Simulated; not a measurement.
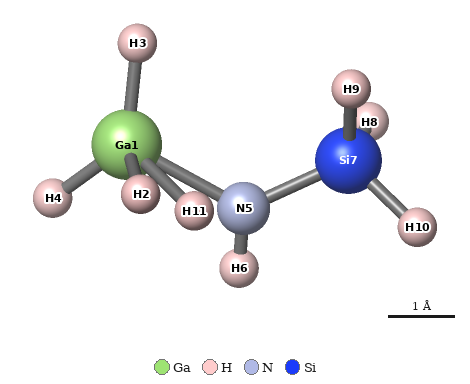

**Figure 1.** The structure as given in the input (ball-and-stick view, seen on its broad side; atoms are numbered from 1 in the order of the input). Sticks mark near contacts.

# GaSiNH$_{8}$: molecular dynamics (part 1 of 3)

GaSiNH$_{8}$, computed with RKS B3LYP/def2-SVP.

It belongs to a series of runs on one base structure; here: dynamics from the highest image of the converged band. Figures and captions count atoms from 1; the log counts them from 0 in places.

Log
```
Engine: dft, aarch64-unknown-linux-gnu
Functional definition: B3LYP
  parameter a0 = 0.2
  parameter ax = 0.72
  parameter ac = 0.81
  exchange = (1 - a0 - ax)*slater_x + ax*b88_x + a0*exact_x
  correlation = (1 - ac)*vwn_rpa_c + ac*lyp_c
1116 factors; integrals over basis functions are off by at most 5.2e-4 eV
mean field evaluation 1: about -61860.0449 eV, gradient 5.9e1 eV
mean field evaluation 2: about -61841.5004 eV, gradient 1.0e2 eV
mean field evaluation 4: about -61866.5706 eV, gradient 5.7e0 eV
mean field evaluation 8: about -61866.6117 eV, gradient 3.0e-2 eV
mean field -61866.61167980 eV, -2273.5560445370 hartree, gradient 3.4e-5 eV, S^2 0.000000; 0 other end points of the search recorded, 0 dependent functions left out
the calculation of the forces begins
reference -61866.61197135 eV, -2273.5560552514 hartree; 30, 30 occupied and 74, 74 virtual orbitals, 1116 factors
md step     0: t =     0.00 fs  T =   100.0 K  F+E_penalty+E_count = -61866.61167980 eV  E_kin = 0.116334 eV  conserved = -61866.49534580 eV  (24 SCF iters)
these checks for a lower state are left out or cut short: starts, cluster_reference, orbital_swaps, neighbouring_geometries, increment
1116 factors; integrals over basis functions are off by at most 5.2e-4 eV
mean field evaluation 16: about -61866.6084 eV, gradient 5.3e-1 eV
mean field -61866.60903045 eV, -2273.5559471752 hartree, gradient 1.8e-5 eV, S^2 0.000000; 0 other end points of the search recorded, 0 dependent functions left out
the calculation of the forces begins
reference -61866.60932187 eV, -2273.5559578846 hartree; 30, 30 occupied and 74, 74 virtual orbitals, 1116 factors
md step     1: t =     0.50 fs  T =    97.7 K  F+E_penalty+E_count = -61866.60903045 eV  E_kin = 0.113716 eV  conserved = -61866.49531431 eV  (23 SCF iters)
[... from here on the SCF iterations and repeated set-up lines of each step are left out, up to the last step ...]
md step     2: t =     1.00 fs  T =    91.4 K  F+E_penalty+E_count = -61866.60158098 eV  E_kin = 0.106345 eV  conserved = -61866.49523609 eV  (23 SCF iters)
md step     3: t =     1.50 fs  T =    82.0 K  F+E_penalty+E_count = -61866.59055703 eV  E_kin = 0.095430 eV  conserved = -61866.49512748 eV  (23 SCF iters)
md step     4: t =     2.00 fs  T =    71.0 K  F+E_penalty+E_count = -61866.57766232 eV  E_kin = 0.082652 eV  conserved = -61866.49501073 eV  (23 SCF iters)
md step     5: t =     2.50 fs  T =    60.0 K  F+E_penalty+E_count = -61866.56473187 eV  E_kin = 0.069825 eV  conserved = -61866.49490728 eV  (23 SCF iters)
md step     6: t =     3.00 fs  T =    50.3 K  F+E_penalty+E_count = -61866.55340000 eV  E_kin = 0.058568 eV  conserved = -61866.49483165 eV  (22 SCF iters)
md step     7: t =     3.50 fs  T =    43.0 K  F+E_penalty+E_count = -61866.54486459 eV  E_kin = 0.050074 eV  conserved = -61866.49479097 eV  (22 SCF iters)
md step     8: t =     4.00 fs  T =    38.7 K  F+E_penalty+E_count = -61866.53977748 eV  E_kin = 0.044994 eV  conserved = -61866.49478396 eV  (22 SCF iters)
md step     9: t =     4.50 fs  T =    37.3 K  F+E_penalty+E_count = -61866.53825506 eV  E_kin = 0.043450 eV  conserved = -61866.49480532 eV  (23 SCF iters)
md step    10: t =     5.00 fs  T =    38.8 K  F+E_penalty+E_count = -61866.53995939 eV  E_kin = 0.045111 eV  conserved = -61866.49484840 eV  (23 SCF iters)
md step    11: t =     5.50 fs  T =    42.4 K  F+E_penalty+E_count = -61866.54420491 eV  E_kin = 0.049298 eV  conserved = -61866.49490705 eV  (23 SCF iters)
md step    12: t =     6.00 fs  T =    47.4 K  F+E_penalty+E_count = -61866.55006190 eV  E_kin = 0.055087 eV  conserved = -61866.49497459 eV  (23 SCF iters)
md step    13: t =     6.50 fs  T =    52.8 K  F+E_penalty+E_count = -61866.55645722 eV  E_kin = 0.061412 eV  conserved = -61866.49504495 eV  (23 SCF iters)
md step    14: t =     7.00 fs  T =    57.7 K  F+E_penalty+E_count = -61866.56227837 eV  E_kin = 0.067168 eV  conserved = -61866.49510990 eV  (23 SCF iters)
md step    15: t =     7.50 fs  T =    61.3 K  F+E_penalty+E_count = -61866.56650301 eV  E_kin = 0.071343 eV  conserved = -61866.49515984 eV  (24 SCF iters)
md step    16: t =     8.00 fs  T =    62.9 K  F+E_penalty+E_count = -61866.56835622 eV  E_kin = 0.073172 eV  conserved = -61866.49518395 eV  (24 SCF iters)
md step    17: t =     8.50 fs  T =    62.2 K  F+E_penalty+E_count = -61866.56748621 eV  E_kin = 0.072314 eV  conserved = -61866.49517179 eV  (24 SCF iters)
md step    18: t =     9.00 fs  T =    59.3 K  F+E_penalty+E_count = -61866.56412542 eV  E_kin = 0.069009 eV  conserved = -61866.49511605 eV  (24 SCF iters)
md step    19: t =     9.50 fs  T =    55.2 K  F+E_penalty+E_count = -61866.55918756 eV  E_kin = 0.064170 eV  conserved = -61866.49501791 eV  (24 SCF iters)
md step    20: t =    10.00 fs  T =    51.0 K  F+E_penalty+E_count = -61866.55423981 eV  E_kin = 0.059350 eV  conserved = -61866.49488958 eV  (25 SCF iters)
md step    21: t =    10.50 fs  T =    48.6 K  F+E_penalty+E_count = -61866.55131444 eV  E_kin = 0.056562 eV  conserved = -61866.49475196 eV  (24 SCF iters)
md step    22: t =    11.00 fs  T =    49.8 K  F+E_penalty+E_count = -61866.55257868 eV  E_kin = 0.057948 eV  conserved = -61866.49463077 eV  (26 SCF iters)
md step    23: t =    11.50 fs  T =    56.2 K  F+E_penalty+E_count = -61866.55993865 eV  E_kin = 0.065391 eV  conserved = -61866.49454760 eV  (26 SCF iters)
md step    24: t =    12.00 fs  T =    68.9 K  F+E_penalty+E_count = -61866.57470980 eV  E_kin = 0.080198 eV  conserved = -61866.49451183 eV  (25 SCF iters)
md step    25: t =    12.50 fs  T =    88.5 K  F+E_penalty+E_count = -61866.59747964 eV  E_kin = 0.102963 eV  conserved = -61866.49451688 eV  (25 SCF iters)
md step    26: t =    13.00 fs  T =   114.9 K  F+E_penalty+E_count = -61866.62821992 eV  E_kin = 0.133676 eV  conserved = -61866.49454399 eV  (25 SCF iters)
md step    27: t =    13.50 fs  T =   147.9 K  F+E_penalty+E_count = -61866.66659066 eV  E_kin = 0.172017 eV  conserved = -61866.49457370 eV  (25 SCF iters)
md step    28: t =    14.00 fs  T =   187.1 K  F+E_penalty+E_count = -61866.71226750 eV  E_kin = 0.217666 eV  conserved = -61866.49460131 eV  (25 SCF iters)
md step    29: t =    14.50 fs  T =   232.4 K  F+E_penalty+E_count = -61866.76506097 eV  E_kin = 0.270409 eV  conserved = -61866.49465237 eV  (25 SCF iters)
md step    30: t =    15.00 fs  T =   283.5 K  F+E_penalty+E_count = -61866.82459912 eV  E_kin = 0.329804 eV  conserved = -61866.49479546 eV  (25 SCF iters)
md step    31: t =    15.50 fs  T =   338.9 K  F+E_penalty+E_count = -61866.88941607 eV  E_kin = 0.394280 eV  conserved = -61866.49513645 eV  (25 SCF iters)
md step    32: t =    16.00 fs  T =   395.2 K  F+E_penalty+E_count = -61866.95553984 eV  E_kin = 0.459761 eV  conserved = -61866.49577909 eV  (25 SCF iters)
md step    33: t =    16.50 fs  T =   445.7 K  F+E_penalty+E_count = -61867.01524111 eV  E_kin = 0.518535 eV  conserved = -61866.49670616 eV  (25 SCF iters)
md step    34: t =    17.00 fs  T =   481.5 K  F+E_penalty+E_count = -61867.05768216 eV  E_kin = 0.560096 eV  conserved = -61866.49758663 eV  (25 SCF iters)
md step    35: t =    17.50 fs  T =   495.5 K  F+E_penalty+E_count = -61867.07407181 eV  E_kin = 0.576390 eV  conserved = -61866.49768195 eV  (25 SCF iters)
md step    36: t =    18.00 fs  T =   491.5 K  F+E_penalty+E_count = -61867.06802509 eV  E_kin = 0.571735 eV  conserved = -61866.49629031 eV  (24 SCF iters)
md step    37: t =    18.50 fs  T =   490.0 K  F+E_penalty+E_count = -61867.06398239 eV  E_kin = 0.570091 eV  conserved = -61866.49389104 eV  (24 SCF iters)
md step    38: t =    19.00 fs  T =   520.7 K  F+E_penalty+E_count = -61867.09830228 eV  E_kin = 0.605718 eV  conserved = -61866.49258405 eV  (24 SCF iters)
md step    39: t =    19.50 fs  T =   597.8 K  F+E_penalty+E_count = -61867.18947209 eV  E_kin = 0.695449 eV  conserved = -61866.49402274 eV  (25 SCF iters)
md step    40: t =    20.00 fs  T =   704.0 K  F+E_penalty+E_count = -61867.31616558 eV  E_kin = 0.819017 eV  conserved = -61866.49714839 eV  (25 SCF iters)
md step    41: t =    20.50 fs  T =   801.6 K  F+E_penalty+E_count = -61867.43207335 eV  E_kin = 0.932548 eV  conserved = -61866.49952572 eV  (25 SCF iters)
md step    42: t =    21.00 fs  T =   859.7 K  F+E_penalty+E_count = -61867.50016829 eV  E_kin = 1.000160 eV  conserved = -61866.50000812 eV  (25 SCF iters)
md step    43: t =    21.50 fs  T =   869.5 K  F+E_penalty+E_count = -61867.51060849 eV  E_kin = 1.011552 eV  conserved = -61866.49905635 eV  (25 SCF iters)
md step    44: t =    22.00 fs  T =   840.8 K  F+E_penalty+E_count = -61867.47573721 eV  E_kin = 0.978167 eV  conserved = -61866.49757055 eV  (25 SCF iters)
md step    45: t =    22.50 fs  T =   791.8 K  F+E_penalty+E_count = -61867.41727148 eV  E_kin = 0.921115 eV  conserved = -61866.49615691 eV  (25 SCF iters)
md step    46: t =    23.00 fs  T =   740.8 K  F+E_penalty+E_count = -61867.35685667 eV  E_kin = 0.861799 eV  conserved = -61866.49505730 eV  (25 SCF iters)
md step    47: t =    23.50 fs  T =   702.7 K  F+E_penalty+E_count = -61867.31181742 eV  E_kin = 0.817497 eV  conserved = -61866.49431998 eV  (25 SCF iters)
md step    48: t =    24.00 fs  T =   687.7 K  F+E_penalty+E_count = -61867.29397401 eV  E_kin = 0.800034 eV  conserved = -61866.49393968 eV  (25 SCF iters)
md step    49: t =    24.50 fs  T =   701.0 K  F+E_penalty+E_count = -61867.30945931 eV  E_kin = 0.815533 eV  conserved = -61866.49392637 eV  (25 SCF iters)
md step    50: t =    25.00 fs  T =   742.8 K  F+E_penalty+E_count = -61867.35847055 eV  E_kin = 0.864152 eV  conserved = -61866.49431821 eV  (25 SCF iters)
md step    51: t =    25.50 fs  T =   807.6 K  F+E_penalty+E_count = -61867.43470618 eV  E_kin = 0.939540 eV  conserved = -61866.49516635 eV  (25 SCF iters)
md step    52: t =    26.00 fs  T =   883.9 K  F+E_penalty+E_count = -61867.52477287 eV  E_kin = 1.028294 eV  conserved = -61866.49647889 eV  (25 SCF iters)
md step    53: t =    26.50 fs  T =   954.4 K  F+E_penalty+E_count = -61867.60844948 eV  E_kin = 1.110337 eV  conserved = -61866.49811201 eV  (24 SCF iters)
md step    54: t =    27.00 fs  T =   998.8 K  F+E_penalty+E_count = -61867.66151902 eV  E_kin = 1.161927 eV  conserved = -61866.49959200 eV  (25 SCF iters)
md step    55: t =    27.50 fs  T =  1000.2 K  F+E_penalty+E_count = -61867.66359661 eV  E_kin = 1.163573 eV  conserved = -61866.50002370 eV  (25 SCF iters)
md step    56: t =    28.00 fs  T =   956.8 K  F+E_penalty+E_count = -61867.61160602 eV  E_kin = 1.113110 eV  conserved = -61866.49849578 eV  (25 SCF iters)
md step    57: t =    28.50 fs  T =   891.0 K  F+E_penalty+E_count = -61867.53183029 eV  E_kin = 1.036526 eV  conserved = -61866.49530391 eV  (25 SCF iters)
md step    58: t =    29.00 fs  T =   842.9 K  F+E_penalty+E_count = -61867.47327180 eV  E_kin = 0.980533 eV  conserved = -61866.49273920 eV  (25 SCF iters)
md step    59: t =    29.50 fs  T =   843.0 K  F+E_penalty+E_count = -61867.47385388 eV  E_kin = 0.980707 eV  conserved = -61866.49314734 eV  (25 SCF iters)
md step    60: t =    30.00 fs  T =   886.9 K  F+E_penalty+E_count = -61867.52772342 eV  E_kin = 1.031755 eV  conserved = -61866.49596816 eV  (25 SCF iters)
md step    61: t =    30.50 fs  T =   940.5 K  F+E_penalty+E_count = -61867.59271777 eV  E_kin = 1.094159 eV  conserved = -61866.49855876 eV  (25 SCF iters)
md step    62: t =    31.00 fs  T =   969.8 K  F+E_penalty+E_count = -61867.62755702 eV  E_kin = 1.128224 eV  conserved = -61866.49933273 eV  (23 SCF iters)
md step    63: t =    31.50 fs  T =   961.1 K  F+E_penalty+E_count = -61867.61658119 eV  E_kin = 1.118028 eV  conserved = -61866.49855301 eV  (24 SCF iters)
md step    64: t =    32.00 fs  T =   920.7 K  F+E_penalty+E_count = -61867.56825430 eV  E_kin = 1.071111 eV  conserved = -61866.49714357 eV  (24 SCF iters)
md step    65: t =    32.50 fs  T =   865.2 K  F+E_penalty+E_count = -61867.50231242 eV  E_kin = 1.006534 eV  conserved = -61866.49577873 eV  (24 SCF iters)
md step    66: t =    33.00 fs  T =   811.9 K  F+E_penalty+E_count = -61867.43923542 eV  E_kin = 0.944492 eV  conserved = -61866.49474329 eV  (23 SCF iters)
md step    67: t =    33.50 fs  T =   774.6 K  F+E_penalty+E_count = -61867.39519795 eV  E_kin = 0.901102 eV  conserved = -61866.49409619 eV  (23 SCF iters)
md step    68: t =    34.00 fs  T =   762.3 K  F+E_penalty+E_count = -61867.38058875 eV  E_kin = 0.886765 eV  conserved = -61866.49382375 eV  (24 SCF iters)
md step    69: t =    34.50 fs  T =   778.8 K  F+E_penalty+E_count = -61867.39987471 eV  E_kin = 0.905956 eV  conserved = -61866.49391878 eV  (24 SCF iters)
md step    70: t =    35.00 fs  T =   822.8 K  F+E_penalty+E_count = -61867.45156626 eV  E_kin = 0.957163 eV  conserved = -61866.49440321 eV  (24 SCF iters)
md step    71: t =    35.50 fs  T =   887.6 K  F+E_penalty+E_count = -61867.52788920 eV  E_kin = 1.032569 eV  conserved = -61866.49532060 eV  (24 SCF iters)
md step    72: t =    36.00 fs  T =   960.7 K  F+E_penalty+E_count = -61867.61434825 eV  E_kin = 1.117675 eV  conserved = -61866.49667316 eV  (24 SCF iters)
md step    73: t =    36.50 fs  T =  1024.5 K  F+E_penalty+E_count = -61867.69010604 eV  E_kin = 1.191805 eV  conserved = -61866.49830106 eV  (24 SCF iters)
md step    74: t =    37.00 fs  T =  1058.4 K  F+E_penalty+E_count = -61867.73103827 eV  E_kin = 1.231337 eV  conserved = -61866.49970177 eV  (24 SCF iters)
md step    75: t =    37.50 fs  T =  1046.9 K  F+E_penalty+E_count = -61867.71791331 eV  E_kin = 1.217947 eV  conserved = -61866.49996622 eV  (23 SCF iters)
md step    76: t =    38.00 fs  T =   989.8 K  F+E_penalty+E_count = -61867.64977567 eV  E_kin = 1.151475 eV  conserved = -61866.49830081 eV  (24 SCF iters)
md step    77: t =    38.50 fs  T =   910.1 K  F+E_penalty+E_count = -61867.55405831 eV  E_kin = 1.058795 eV  conserved = -61866.49526286 eV  (24 SCF iters)
md step    78: t =    39.00 fs  T =   845.2 K  F+E_penalty+E_count = -61867.47645682 eV  E_kin = 0.983249 eV  conserved = -61866.49320806 eV  (24 SCF iters)
md step    79: t =    39.50 fs  T =   819.3 K  F+E_penalty+E_count = -61867.44707541 eV  E_kin = 0.953077 eV  conserved = -61866.49399809 eV  (24 SCF iters)
md step    80: t =    40.00 fs  T =   823.8 K  F+E_penalty+E_count = -61867.45489765 eV  E_kin = 0.958322 eV  conserved = -61866.49657515 eV  (24 SCF iters)
md step    81: t =    40.50 fs  T =   828.3 K  F+E_penalty+E_count = -61867.46208295 eV  E_kin = 0.963626 eV  conserved = -61866.49845708 eV  (24 SCF iters)
md step    82: t =    41.00 fs  T =   808.3 K  F+E_penalty+E_count = -61867.43884685 eV  E_kin = 0.940281 eV  conserved = -61866.49856622 eV  (24 SCF iters)
md step    83: t =    41.50 fs  T =   759.2 K  F+E_penalty+E_count = -61867.38071348 eV  E_kin = 0.883255 eV  conserved = -61866.49745869 eV  (24 SCF iters)
md step    84: t =    42.00 fs  T =   693.0 K  F+E_penalty+E_count = -61867.30224517 eV  E_kin = 0.806175 eV  conserved = -61866.49606992 eV  (24 SCF iters)
md step    85: t =    42.50 fs  T =   626.4 K  F+E_penalty+E_count = -61867.22364911 eV  E_kin = 0.728679 eV  conserved = -61866.49496985 eV  (24 SCF iters)
md step    86: t =    43.00 fs  T =   573.7 K  F+E_penalty+E_count = -61867.16176437 eV  E_kin = 0.667442 eV  conserved = -61866.49432191 eV  (24 SCF iters)
md step    87: t =    43.50 fs  T =   544.0 K  F+E_penalty+E_count = -61867.12690994 eV  E_kin = 0.632823 eV  conserved = -61866.49408731 eV  (23 SCF iters)
md step    88: t =    44.00 fs  T =   540.5 K  F+E_penalty+E_count = -61867.12299708 eV  E_kin = 0.628809 eV  conserved = -61866.49418817 eV  (23 SCF iters)
md step    89: t =    44.50 fs  T =   562.1 K  F+E_penalty+E_count = -61867.14845760 eV  E_kin = 0.653863 eV  conserved = -61866.49459462 eV  (23 SCF iters)
md step    90: t =    45.00 fs  T =   602.9 K  F+E_penalty+E_count = -61867.19666271 eV  E_kin = 0.701321 eV  conserved = -61866.49534129 eV  (23 SCF iters)
md step    91: t =    45.50 fs  T =   652.5 K  F+E_penalty+E_count = -61867.25558236 eV  E_kin = 0.759102 eV  conserved = -61866.49648044 eV  (23 SCF iters)
md step    92: t =    46.00 fs  T =   695.8 K  F+E_penalty+E_count = -61867.30745550 eV  E_kin = 0.809506 eV  conserved = -61866.49794993 eV  (24 SCF iters)
md step    93: t =    46.50 fs  T =   714.4 K  F+E_penalty+E_count = -61867.33050070 eV  E_kin = 0.831146 eV  conserved = -61866.49935429 eV  (24 SCF iters)
```

Run time: the B3LYP/def2-SVP dynamics run behind this (11 atoms in its input) needed 9.1 min (wall time) on 2 threads of Arm Neoverse V2, with a peak memory of 0.23 GiB. Command: `dft run input.yaml --threads 2 --pin off --max-ram 3072MiB --backend cpu --events-out ev --progress --plain --runs-dir out`. The host was shared, and the program was a development build.
